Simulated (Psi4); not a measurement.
# A workflow on Be2Cl2H2 ((HBe-mu-Cl)2)

We compute a structure relaxation (B97-3c/def2-mTZVP), then vibrational wavenumbers, then a single-point energy (MP2/cc-pVTZ) of Be2Cl2H2 ((HBe-mu-Cl)2). Input form: a Python script.

The results are computed with Psi4 1.11.

## (1) Starting point

The species is Be2Cl2H2 (6 atoms), typed as a singlet with charge 0. The shape comes from GFN2-xTB, which is rough for such elements, and wasn't checked as a minimum. The run starts from this shape.

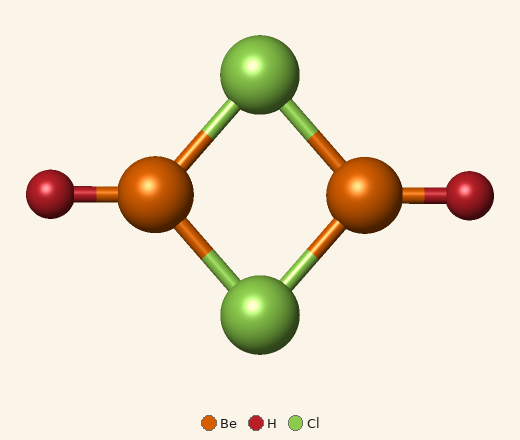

Viewed from a chosen angle; beryllium orange, hydrogen red, chlorine green.

## (2) A geometry optimisation at B97-3c/def2-mTZVP (density fitting) (run 1)

The input, calc.py:

```python
import psi4

psi4.set_memory('1600 MB')
psi4.set_num_threads(1)
psi4.core.set_output_file('psi4.out', False)

mol = psi4.geometry("""
0 1
Be     1.15611555    -0.69428538    -2.00653010
H      2.29977780    -1.39310610    -4.02044902
Cl    -0.42103098     2.51254206    -1.11000623
Be    -1.15467935     0.69386964     2.00649230
H     -2.30138406     1.39202896     4.01973093
Cl     0.42120106    -2.51104918     1.11076212
units bohr
""")

psi4.set_options({
    'reference': 'rks',
    'geom_maxiter': 60,
})

E, wfn = psi4.optimize("b97-3c", molecule=mol, return_wfn=True)
print(f'b97-3c energy: {E:.10f} Eh')
print(mol.to_string(dtype='xyz', units='Angstrom'))
```

The run is started by

```sh
$ python calc.py
```

psi4.out:

```text
gradient() will perform analytic gradient computation.

   => Loading Basis Set <=

    Name: DEF2-MTZVP
    Role: ORBITAL
    Keyword: BASIS

   => B973C: Empirical Dispersion <=

        s6 =       1.000000
        s8 =       1.500000
        a1 =       0.370000
        a2 =       4.100000
        s9 =       1.000000

         ---------------------------------------------------------
                                   SCF
                              RKS Reference
                        1 Threads,   1525 MiB Core
         ---------------------------------------------------------

  ==> Geometry <==

    Molecular point group: c1
    Full point group: C1

    Geometry (in Bohr), charge = 0, multiplicity = 1:

[... 78 lines left out ...]
    Weights Tolerance      =       1.00E-15
[... 112 lines left out ...]
    Total Energy =                       -951.0953147298525892
[... 310 lines left out ...]
    Final Occupation by Irrep:
[... 244 lines left out ...]
   @DF-RKS iter   3:  -951.10251338862270   -4.04341e-05   6.32280e-06 DIIS
[... 146 lines left out ...]
	   Step    Total Energy     Delta E     Max Force     RMS Force      Max Disp      RMS Disp
[... 148 lines left out ...]
 Dipole X            :         -0.0292982            0.0109973           -0.0183009
[... 225 lines left out ...]
    One-Electron Energy =               -1588.3954354442471413
[... 225 lines left out ...]
   @DF-RKS iter   6:  -951.10255086281813   -1.30740e-11   6.76109e-09 DIIS
[... 239 lines left out ...]
   @DF-RKS iter   1:  -951.10255125801302   -1.82001e-04   1.98253e-06 DIIS
[... 169 lines left out ...]
	  Convergence Criteria     1.00e-06 *    3.00e-04 *             o    1.20e-03 *             o
[... 4 lines left out ...]
Next Geometry in Ang
	Fragment 1 (Ang)

	   Be   0.6278754048  -0.3792678503  -1.0953686835
	    H   1.2656179237  -0.7647758065  -2.2089325917
	   Cl  -0.2339936530   1.3968439230  -0.6177334713
	   Be  -0.6277407474   0.3793090609   1.0954125119
	    H  -1.2654224085   0.7648849417   2.2089884679
	   Cl   0.2341330094  -1.3967920062   0.6177864610

    Final optimized geometry and variables:
    Molecular point group: c1
    Full point group: C1

    Geometry (in Bohr), charge = 0, multiplicity = 1:

    BE           1.185533746659    -0.716725132083    -2.069512800235
    H            2.391593838084    -1.444750786227    -4.173261039907
    CL          -0.442503430723     2.640143441649    -1.167681929937
    BE          -1.184867540559     0.716919642767     2.069774895605
    H           -2.391189412269     1.444995683726     4.173357832011
    CL           0.442320080076    -2.640200629105     1.167611593030

[set-up sections that repeat, and orbital energies of the middle runs, are left out above]
```

On the terminal:

```text
Some dependencies such as QCElemental have not yet finished migration to pydantic v2. If issues are encountered please downgrade pydantic or upgrade QCElemental as appropriate
	Previous geometry is closer to target in internal coordinates, so using that one.

	Best geometry has RMS(Delta(q)) = 4.28e-06

	Energy ratio indicates iffy step.
	Intrafrag trust radius decreased to   0.25.
	Previous geometry is closer to target in internal coordinates, so using that one.

	Best geometry has RMS(Delta(q)) = 9.89e-07

	Unable to completely converge to displaced geometry.
	RMS(dx):  1.422e-06 	Max(dx):  3.017e-06 	RMS(dq):  1.188e-06
	Previous geometry is closer to target in internal coordinates, so using that one.

	Best geometry has RMS(Delta(q)) = 1.19e-06

Optimizer: Optimization complete!
b97-3c energy: -951.1025512718 Eh
6
0 1 Be2Cl2H2
Be                    0.627357441212    -0.379274606213    -1.095139011074
H                     1.265576956293    -0.764529191169    -2.208394636496
Cl                   -0.234162731182     1.397103742221    -0.617910666634
Be                   -0.627004900127     0.379377536834     1.095277705971
H                    -1.265362943368     0.764658785345     2.208445856671
Cl                    0.234065706198    -1.397134004519     0.617873445945
```

Run time: 26 s. Hardware: 1 thread of Intel Xeon 6975P-C (Granite Rapids), shared host; peak memory 0.48 GiB.

Steps, from the record of the run:

| step | energy from the first frame kept (eV) | largest force (eV/Å) |
| --- | --- | --- |
| 0 | 0.0000 | 1.5479 |
| 1 | -0.1766 | 0.5055 |
| 2 | -0.1959 | 0.1155 |
| 3 | -0.1962 | 0.0677 |
| 4 | -0.1963 | 0.0506 |
| 5 | -0.1969 | 0.0073 |
| 6 | -0.1969 | 0.0030 |

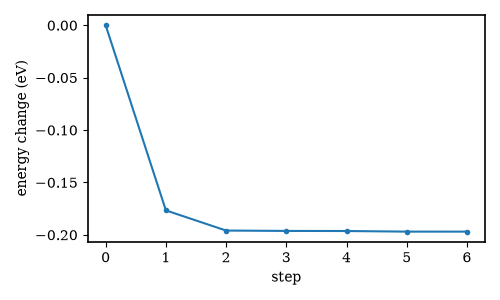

Energy along the run.

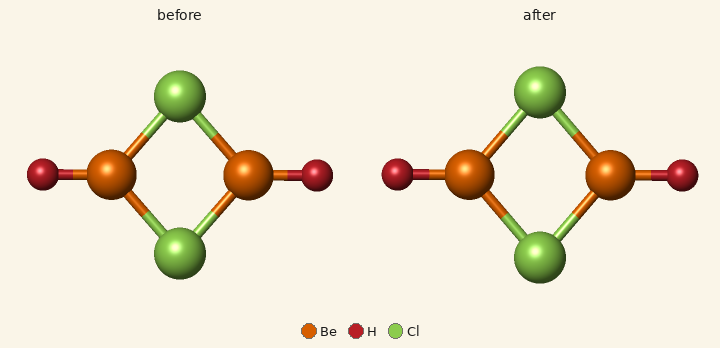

Before and after, at one scale.

After the run. Bond lengths: Be1–Cl3 2.031 Å, Cl3–Be4 2.031 Å, Be1–Cl6 2.031 Å, Be4–Cl6 2.031 Å, Be1–H2 1.340 Å, Be4–H5 1.340 Å. Angles: Be1–Cl3–Be4 80.9°, Cl3–Be1–Cl6 99.1°, Cl3–Be4–Cl6 99.1°, Be1–Cl6–Be4 80.9°, H2–Be1–Cl3 130.4°, H2–Be1–Cl6 130.5°, Cl3–Be4–H5 130.5°, H5–Be4–Cl6 130.5°.

## (3) Vibrational wavenumbers at B97-3c/def2-mTZVP (density fitting) (run 2)

The input, be2cl2h2.xyz:

```xyz
6
Be2Cl2H2
Be     0.627459    -0.378996    -1.094990
H      1.265679    -0.764251    -2.208245
Cl    -0.234061     1.397382    -0.617761
Be    -0.626903     0.379656     1.095427
H     -1.265261     0.764937     2.208595
Cl     0.234167    -1.396855     0.618023
```

The input, run.py:

```python
import psi4

psi4.set_memory('1600 MB')
psi4.set_num_threads(1)
psi4.set_output_file('output.dat', False)

with open('be2cl2h2.xyz') as f:
    atoms = ''.join(f.readlines()[2:])
geom = psi4.geometry('0 1\n' + atoms + '')

psi4.set_options(dict(t=600.0, rotational_symmetry_number=4))

energy_value, wavefunction = psi4.frequencies('B97-3C', return_wfn=True)
print(f'total energy {energy_value:.8f} hartree = {energy_value * 27.211386:.5f} eV')
print('wavenumbers / cm^-1:', wavefunction.frequencies().np.round(1))
for k, v in sorted(psi4.core.scalar_variables().items()):
    print(f'{k:45s} {v:18.10f}')
```

The run is started by

```sh
$ python run.py
```

output.dat (excerpt; [...] marks lines left out):

```text
[...]
   @DF-RKS iter   3:  -951.10137169407449   -5.83950e-02   5.74832e-04 ADIIS/DIIS
[...]
   @DF-RKS iter   8:  -951.10255127909772   -3.93698e-10   3.11396e-08 DIIS
[...]
  @DF-RKS Final Energy:  -951.10255106066404
[...]
  Total G, Gibbs energy at  600.00 [K]                                                 -951.14928402 [Eh]
[...]
```

On the terminal:

```text
Warning: used thermodynamics relations inappropriate for low-frequency modes: ['104.5311' '288.1625' '404.2251' '489.0878' '495.8530' '496.8317'
 '523.1027' '531.6243' '567.1485']
total energy -951.10255127 hartree = -25880.81865 eV
wavenumbers / cm^-1: [ 104.5  288.2  404.2  489.1  495.9  496.8  523.1  531.6  567.1  712.6
 2098.7 2108.6]
B973C DISPERSION CORRECTION ENERGY                 -0.0153538796
CURRENT ENERGY                                   -951.1025512726
CURRENT REFERENCE ENERGY                         -951.1025512726
DD SOLVATION ENERGY                                 0.0000000000
DFT FUNCTIONAL TOTAL ENERGY                      -951.0818282536
DFT TOTAL ENERGY                                 -951.1025512726
DFT VV10 ENERGY                                     0.0000000000
DFT XC ENERGY                                     -62.9192859911
DISPERSION CORRECTION ENERGY                       -0.0153538796
ENTHALPY                                         -951.0641390080
ENTHALPY CORRECTION                                 0.0384122646
FINDIF NUMBER                                      31.0000000000
GIBBS FREE ENERGY                                -951.1492840196
GIBBS FREE ENERGY CORRECTION                       -0.0467327471
GRID ELECTRONS ALPHA                               21.9999988423
GRID ELECTRONS BETA                                21.9999988423
GRID ELECTRONS TOTAL                               43.9999976846
NUCLEAR REPULSION ENERGY                          139.5850261740
ONE-ELECTRON ENERGY                             -1588.4744171599
PCM POLARIZATION ENERGY                             0.0000000000
PE ENERGY                                           0.0000000000
SCF ITERATION ENERGY                             -951.1025512726
SCF ITERATIONS                                      9.0000000000
SCF TOTAL ENERGY                                 -951.1025512726
THERMAL ENERGY                                   -951.0660390943
THERMAL ENERGY CORRECTION                           0.0365121783
TWO-ELECTRON ENERGY                               560.7268487234
ZERO K ENTHALPY                                  -951.0824567601
ZPVE                                                0.0200945125
```

It took 1.9 min on 1 thread of Intel Xeon 6975P-C (Granite Rapids), shared host; peak memory 0.47 GiB.

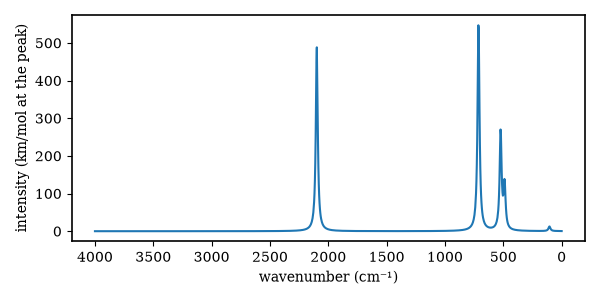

Harmonic infrared spectrum, unscaled, lines broadened by 10 cm⁻¹.

## (4) The energy at MP2/cc-pVTZ (density fitting, density fitting for correlation) (run 3)

be2cl2h2.xyz is that of step 3.

The input, run.py:

```python
import psi4

psi4.set_memory('1600 MB')
psi4.set_num_threads(1)
psi4.set_output_file('psi4.out', False)

with open('be2cl2h2.xyz') as f:
    atoms = ''.join(f.readlines()[2:])
geom = psi4.geometry('0 1\n' + atoms + '')

options = {'basis': 'cc-pVTZ', 'reference': 'rhf', 'freeze_core': True}
psi4.set_options(options)

e_tot = psi4.energy("mp2")
print(f'mp2 energy: {e_tot:.10f} Eh')
for k, v in sorted(psi4.core.scalar_variables().items()):
    print(f'{k:45s} {v:18.10f}')
```

The run is started by

```sh
$ python run.py
```

psi4.out:

```text
Psi4 1.11 release

    SCF Algorithm Type (re)set to DF.

   => Loading Basis Set <=

    Name: CC-PVTZ
    Role: ORBITAL
    Keyword: BASIS

         ---------------------------------------------------------
                                   SCF
                              RHF Reference
                        1 Threads,   1525 MiB Core
         ---------------------------------------------------------

  ==> Geometry <==

    Molecular point group: c1
    Full point group: C1

    Geometry (in Angstrom), charge = 0, multiplicity = 1:

[... 96 lines left out ...]
   @DF-RHF iter   1:  -949.62122167243979   -6.67032e-01   1.19384e-03 DIIS/ADIIS
[... 2 lines left out ...]
   @DF-RHF iter   4:  -949.63910141845520   -1.58902e-04   1.73058e-05 DIIS
[... 2 lines left out ...]
   @DF-RHF iter   7:  -949.63911421700436   -7.10407e-08   2.33893e-07 DIIS
[... 2 lines left out ...]
  Energy and wave function converged.
[... 35 lines left out ...]
    Nuclear Repulsion Energy =            139.5850261739946632
[... 2 lines left out ...]
    Total Energy =                       -949.6391142191433801
[... 16 lines left out ...]
 Dipole Z            :          0.0001657           -0.0000503            0.0001154
[... 40 lines left out ...]
	-----------------------------------------------------------
	 ==================> DF-MP2 Energies <====================
	-----------------------------------------------------------
	 Reference Energy          =    -949.6391142191433801 [Eh]
	 Singles Energy            =      -0.0000000000000000 [Eh]
	 Same-Spin Energy          =      -0.1136239344542428 [Eh]
	 Opposite-Spin Energy      =      -0.3787692533455288 [Eh]
	 Correlation Energy        =      -0.4923931877997716 [Eh]
	 Total Energy              =    -950.1315074069431148 [Eh]
	-----------------------------------------------------------
	 ================> DF-SCS-MP2 Energies <==================
	-----------------------------------------------------------
	 SCS Same-Spin Scale       =       0.3333333333333333 [-]
	 SCS Opposite-Spin Scale   =       1.2000000000000000 [-]
	 SCS Same-Spin Energy      =      -0.0378746448180809 [Eh]
	 SCS Opposite-Spin Energy  =      -0.4545231040146345 [Eh]
	 SCS Correlation Energy    =      -0.4923977488327155 [Eh]
	 SCS Total Energy          =    -950.1315119679760528 [Eh]
	-----------------------------------------------------------

	total time  =          0 seconds =       0.00 minutes
```

The script printed:

```text
mp2 energy: -950.1315074069 Eh
CURRENT CORRELATION ENERGY                         -0.4923931878
CURRENT ENERGY                                   -950.1315074069
CURRENT REFERENCE ENERGY                         -949.6391142191
CUSTOM SCS-MP2 CORRELATION ENERGY                  -0.4923977488
CUSTOM SCS-MP2 TOTAL ENERGY                      -950.1315119680
DD SOLVATION ENERGY                                 0.0000000000
HF KINETIC ENERGY                                 949.5647137799
HF POTENTIAL ENERGY                             -1899.2038279990
HF TOTAL ENERGY                                  -949.6391142191
HF VIRIAL RATIO                                     2.0000783522
MP2 CORRELATION ENERGY                             -0.4923931878
MP2 DOUBLES ENERGY                                 -0.4923931878
MP2 OPPOSITE-SPIN CORRELATION ENERGY               -0.3787692533
MP2 SAME-SPIN CORRELATION ENERGY                   -0.1136239345
MP2 SINGLES ENERGY                                 -0.0000000000
MP2 TOTAL ENERGY                                 -950.1315074069
NUCLEAR REPULSION ENERGY                          139.5850261740
ONE-ELECTRON ENERGY                             -1588.0711836353
PCM POLARIZATION ENERGY                             0.0000000000
PE ENERGY                                           0.0000000000
SCF ITERATION ENERGY                             -949.6391142191
SCF ITERATIONS                                      9.0000000000
SCF TOTAL ENERGY                                 -949.6391142191
SCS-MP2 CORRELATION ENERGY                         -0.4923977488
SCS-MP2 TOTAL ENERGY                             -950.1315119680
TWO-ELECTRON ENERGY                               498.8470432422
```

Wall time 5.4 s (1 thread of Intel Xeon 6975P-C (Granite Rapids), shared host); peak memory 0.38 GiB.

## (5) Outcome

| quantity | value |
| --- | --- |
| run 1, B97-3c/def2-mTZVP: total energy at the end | -951.10255 Eh |
| run 1, B97-3c/def2-mTZVP: dipole moment | 0.00 D |
| run 1, B97-3c/def2-mTZVP: HOMO energy | -7.32 eV |
| run 1, B97-3c/def2-mTZVP: LUMO energy | -1.42 eV |
| run 1, B97-3c/def2-mTZVP: HOMO–LUMO gap | 5.90 eV |
| run 2, B97-3c/def2-mTZVP: lowest harmonic wavenumber | 105 cm⁻¹ |
| run 2, B97-3c/def2-mTZVP: highest harmonic wavenumber | 2109 cm⁻¹ |
| run 2, B97-3c/def2-mTZVP: zero-point energy | 52.8 kJ/mol |
| run 2, B97-3c/def2-mTZVP: ideal-gas entropy at 600 K (symmetry number 4 as used) | 89.0 cal/(mol K) |
| run 3, MP2/cc-pVTZ: total energy | -950.13151 Eh |
| run 3, MP2/cc-pVTZ: HOMO energy (Hartree–Fock orbitals) | -11.86 eV |
| run 3, MP2/cc-pVTZ: LUMO energy (Hartree–Fock orbitals) | 2.03 eV |
| run 3, MP2/cc-pVTZ: HOMO–LUMO gap (Hartree–Fock orbitals) | 13.89 eV |
| run 3, MP2/cc-pVTZ: correlation energy (12 core orbitals frozen) | -492.4 mEh |

The optimisation (run 1, B97-3c/def2-mTZVP) took 7 steps and changed the energy by -0.197 eV. All 12 modes are real, so the shape is a minimum at this level.
